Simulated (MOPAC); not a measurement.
# SiNH3SCl (SMILES N[SiH]([S])Cl): MNDOD

What is the vertical ionisation energy of SiNH3SCl at MNDOD? 

The calculation is run with MOPAC 23.2.5.

3 further runs of the same task are left out: 1 that didn't finish, 2 set aside as unsound or not needed.

## 1. Starting point

The species is SiNH3SCl (7 atoms), meant as a doublet with charge 0. As SMILES, `N[SiH]([S])Cl`. Geometry: relaxed at GFN2-xTB. This is one conformer, not always the lowest.

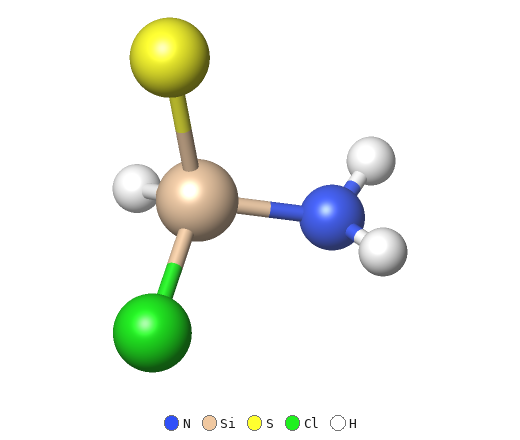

Viewed from a chosen angle; nitrogen blue, silicon light orange, sulfur yellow, chlorine green, hydrogen white.

## 2. The charge distribution at MNDOD

File mol.sdf:

```

     RDKit          3D

  7  6  0  0  0  0  0  0  0  0999 V2000
    0.5454    0.2430   -0.9359 N   0  0  0  0  0  0  0  0  0  0  0  0
   -0.1824   -0.3334    0.5118 Si  0  0  2  0  0  4  0  0  0  0  0  0
   -2.1933    0.3598    0.7390 S   0  0  0  0  0  1  0  0  0  0  0  0
    0.9494    0.3450    2.0284 Cl  0  0  0  0  0  0  0  0  0  0  0  0
    0.1516   -0.0005   -1.8286 H   0  0  0  0  0  0  0  0  0  0  0  0
    0.9468    1.1671   -0.9653 H   0  0  0  0  0  0  0  0  0  0  0  0
   -0.2175   -1.7810    0.4505 H   0  0  0  0  0  0  0  0  0  0  0  0
  2  1  1  0
  3  2  1  0
  4  2  1  0
  5  1  1  0
  6  1  1  0
  2  7  1  6
M  RAD  1   3   2
M  END
$$$$
```

File clh3nssi.mop:

```
MNDOD 1SCF CHARGE=0 BONDS UHF PI DISP DENSITY AUX(PRECISION=9) THREADS=1


N   0.54540 1  0.24300 1 -0.93590 1
Si -0.18240 1 -0.33340 1  0.51180 1
S  -2.19330 1  0.35980 1  0.73900 1
Cl  0.94940 1  0.34500 1  2.02840 1
H   0.15160 1 -0.00050 1 -1.82860 1
H   0.94680 1  1.16710 1 -0.96530 1
H  -0.21750 1 -1.78100 1  0.45050 1
```

Launch:

```console
obabel mol.sdf -omop -xk "MNDOD 1SCF CHARGE=0 BONDS UHF PI DISP DENSITY AUX(PRECISION=9) THREADS=1" -O clh3nssi.mop
mopac clh3nssi.mop
```

clh3nssi.out:

```text
MOPAC v23.2.5
MNDOD CALCULATION RESULTS
[...]
           Empirical Formula: H3 N Si S Cl  =     7 atoms
      MOLECULAR POINT GROUP   :   C1
[...]
     SCF FIELD WAS ACHIEVED
[...]
                              SUM =        -30.24824 KCAL/MOL = FINAL HEAT OF FORMATION
          TOTAL ENERGY            =       -790.90028 EV
          ELECTRONIC ENERGY       =      -2107.82394 EV
          CORE-CORE REPULSION     =       1316.92366 EV
          COSMO AREA              =        128.25 SQUARE ANGSTROMS
          COSMO VOLUME            =        119.88 CUBIC ANGSTROMS
          IONIZATION POTENTIAL    =          9.747741 EV
          ALPHA SOMO LUMO (EV)    =        -10.197  0.487
          BETA  SOMO LUMO (EV)    =         -9.748 -2.814
          NO. OF ALPHA ELECTRONS  =         13
          NO. OF BETA  ELECTRONS  =         12
          MOLECULAR WEIGHT        =        112.6289         POINT GROUP:  C1
[...]
                             CARTESIAN COORDINATES
   1    N        0.545400000     0.243000000    -0.935900000
   2   Si       -0.182400000    -0.333400000     0.511800000
   3    S       -2.193300000     0.359800000     0.739000000
   4   Cl        0.949400000     0.345000000     2.028400000
   5    H        0.151600000    -0.000500000    -1.828600000
   6    H        0.946800000     1.167100000    -0.965300000
   7    H       -0.217500000    -1.781000000     0.450500000
           Empirical Formula: H3 N Si S Cl  =     7 atoms
      MOLECULAR POINT GROUP   :   C1
[...]
              NET ATOMIC CHARGES AND DIPOLE CONTRIBUTIONS
  ATOM NO.   TYPE          CHARGE      No. of ELECS.   s-Pop       p-Pop       d-Pop
    1          N          -0.490513        5.4905     1.51494     3.97557
    2         Si           0.596799        3.4032     1.01191     1.89595     0.49534
    3          S          -0.135516        6.1355     1.86908     4.24076     0.02567
    4         Cl          -0.130077        7.1301     1.94362     5.16082     0.02563
    5          H           0.180620        0.8194     0.81938
    6          H           0.184275        0.8157     0.81573
    7          H          -0.205589        1.2056     1.20559
 DIPOLE           X         Y         Z       TOTAL
 POINT-CHG.     0.211     0.813    -0.962     1.277
 HYBRID         0.396     0.084    -0.554     0.687
 SUM            0.607     0.898    -1.516     1.864
[...]
                    (S**2)  =    0.756407
[...]
 * JOB ENDED NORMALLY *
[...]
```

It took 0.08 s on 1 thread of Intel Xeon Platinum 8259CL at 2.50GHz (Skylake/Cascade Lake), shared host.

Atomic charges (e):

```
atom  program's own
  N1         -0.491
 Si2         +0.597
  S3         -0.136
 Cl4         -0.130
  H5         +0.181
  H6         +0.184
  H7         -0.206
```

## 3. The triplet cation at the same level

mol.sdf is that of step 2.

File run.mop:

```
MNDOD BONDS DENSITY DISP 1SCF TRIPLET PI UHF CHARGE=1 AUX(PRECISION=9) THREADS=1


N   0.54540 1  0.24300 1 -0.93590 1
Si -0.18240 1 -0.33340 1  0.51180 1
S  -2.19330 1  0.35980 1  0.73900 1
Cl  0.94940 1  0.34500 1  2.02840 1
H   0.15160 1 -0.00050 1 -1.82860 1
H   0.94680 1  1.16710 1 -0.96530 1
H  -0.21750 1 -1.78100 1  0.45050 1
```

Launch:

```console
obabel mol.sdf -omop -xk "MNDOD BONDS DENSITY DISP 1SCF TRIPLET PI UHF CHARGE=1 AUX(PRECISION=9) THREADS=1" -O run.mop
mopac run.mop
```

run.out:

```text
MOPAC v23.2.5
MNDOD CALCULATION RESULTS
[...]
           Empirical Formula: H3 N Si S Cl  =     7 atoms
      MOLECULAR POINT GROUP   :   C1
[...]
     SCF FIELD WAS ACHIEVED
[...]
                              SUM =        185.53763 KCAL/MOL = FINAL HEAT OF FORMATION
          TOTAL ENERGY            =       -781.54310 EV
          ELECTRONIC ENERGY       =      -2098.46676 EV
          CORE-CORE REPULSION     =       1316.92366 EV
          COSMO AREA              =        128.25 SQUARE ANGSTROMS
          COSMO VOLUME            =        119.88 CUBIC ANGSTROMS
          IONIZATION POTENTIAL    =         15.848061 EV
          ALPHA SOMO LUMO (EV)    =        -16.415 -5.380
          BETA  SOMO LUMO (EV)    =        -15.848 -8.927
          NO. OF ALPHA ELECTRONS  =         13
          NO. OF BETA  ELECTRONS  =         11
          MOLECULAR WEIGHT        =        112.6289         POINT GROUP:  C1
[...]
                             CARTESIAN COORDINATES
   1    N        0.545400000     0.243000000    -0.935900000
   2   Si       -0.182400000    -0.333400000     0.511800000
   3    S       -2.193300000     0.359800000     0.739000000
   4   Cl        0.949400000     0.345000000     2.028400000
   5    H        0.151600000    -0.000500000    -1.828600000
   6    H        0.946800000     1.167100000    -0.965300000
   7    H       -0.217500000    -1.781000000     0.450500000
           Empirical Formula: H3 N Si S Cl  =     7 atoms
      MOLECULAR POINT GROUP   :   C1
[...]
              NET ATOMIC CHARGES AND DIPOLE CONTRIBUTIONS
  ATOM NO.   TYPE          CHARGE      No. of ELECS.   s-Pop       p-Pop       d-Pop
    1          N          -0.396224        5.3962     1.51795     3.87827
    2         Si           0.350479        3.6495     1.06346     2.09383     0.49224
    3          S           0.693236        5.3068     1.85792     3.42140     0.02744
    4         Cl           0.044816        6.9552     1.94776     4.98144     0.02598
    5          H           0.206607        0.7934     0.79339
    6          H           0.214241        0.7858     0.78576
    7          H          -0.113155        1.1132     1.11315
 DIPOLE           X         Y         Z       TOTAL
 POINT-CHG.    -5.782     1.684    -1.543     6.217
 HYBRID         0.634    -0.224    -0.541     0.863
 SUM           -5.149     1.460    -2.084     5.743
[...]
                    (S**2)  =    2.017326
[...]
 * JOB ENDED NORMALLY *
[...]
```

Run time: 0.1 s. Hardware: 1 thread of Intel Xeon Platinum 8259CL at 2.50GHz (Skylake/Cascade Lake), shared host.

Atomic charges (e):

```
atom  program's own
  N1         -0.396
 Si2         +0.350
  S3         +0.693
 Cl4         +0.045
  H5         +0.207
  H6         +0.214
  H7         -0.113
```

## 4. Outcome

Level: MNDOD.

| quantity | value |
| --- | --- |
| doublet SiNH3SCl: total energy | -29.06505 Eh |
| doublet SiNH3SCl: dipole moment | 1.86 D |
| doublet SiNH3SCl: HOMO energy (over α and β) | -9.75 eV |
| doublet SiNH3SCl: LUMO energy (over α and β) | -2.81 eV |
| doublet SiNH3SCl: heat of formation | -30.2 kcal/mol |
| doublet SiNH3SCl: ⟨S²⟩ | 0.756 |
| triplet cation: total energy | -28.72118 Eh |
| triplet cation: HOMO energy (over α and β) | -15.85 eV |
| triplet cation: LUMO energy (over α and β) | -8.93 eV |
| triplet cation: heat of formation | 185.5 kcal/mol |
| triplet cation: ⟨S²⟩ | 2.017 |
| vertical ionisation energy (to the triplet cation) | 9.357 eV |

What this shows: Removing an electron at fixed nuclei costs 9.36 eV (903 kJ/mol).
